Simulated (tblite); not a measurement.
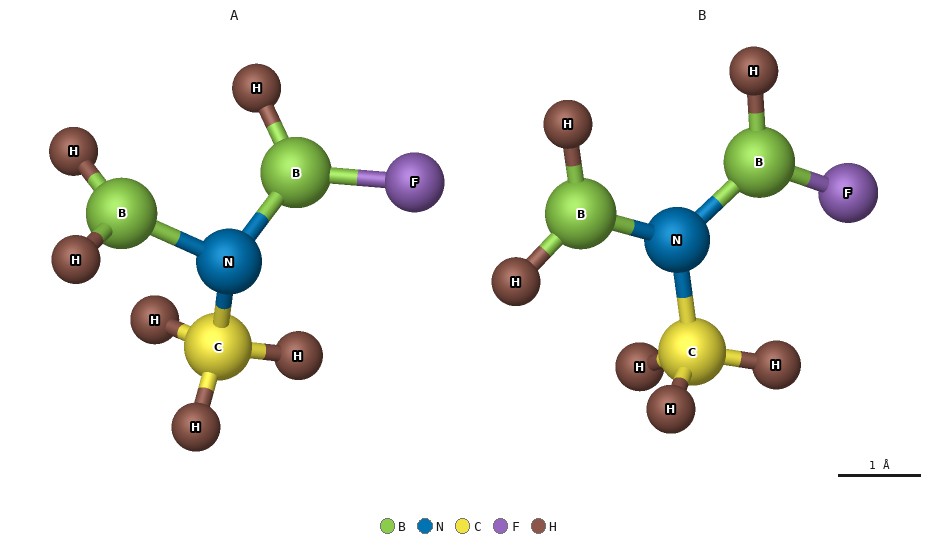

Two geometries of CH$_{6}$B$_{2}$FN, drawn at one scale. One is the start of a relaxation, the other its converged end. A ball-and-stick model, seen at a tilt.

Level of theory: GFN2-xTB geometry optimisation, gas phase in tblite 0.8.0. 

**Which of the two is the end point?**

Structure B is the relaxed one. After 58 geometry steps the energy has fallen by 54.0 kcal/mol. The atom that moves furthest after the best rigid fit is an H atom (0.99 Å). By element the largest moves are H 0.99 Å, F 0.93 Å, N 0.55 Å, B 0.20 Å, C 0.13 Å. Some distances before and after: B–F 1.468 → 1.328 Å, B–N 1.533 → 1.415 Å, B–N 1.514 → 1.410 Å, C–N 1.434 → 1.464 Å. Among the angles between lasting bonds that change: B–N–B 109.0° → 122.5°, C–N–B 105.3° → 118.7°, B–N–C 113.8° → 118.8°. The run took 0.52 s on 1 thread of Intel(R) Xeon(R) Processor @ 2.50GHz (shared host).
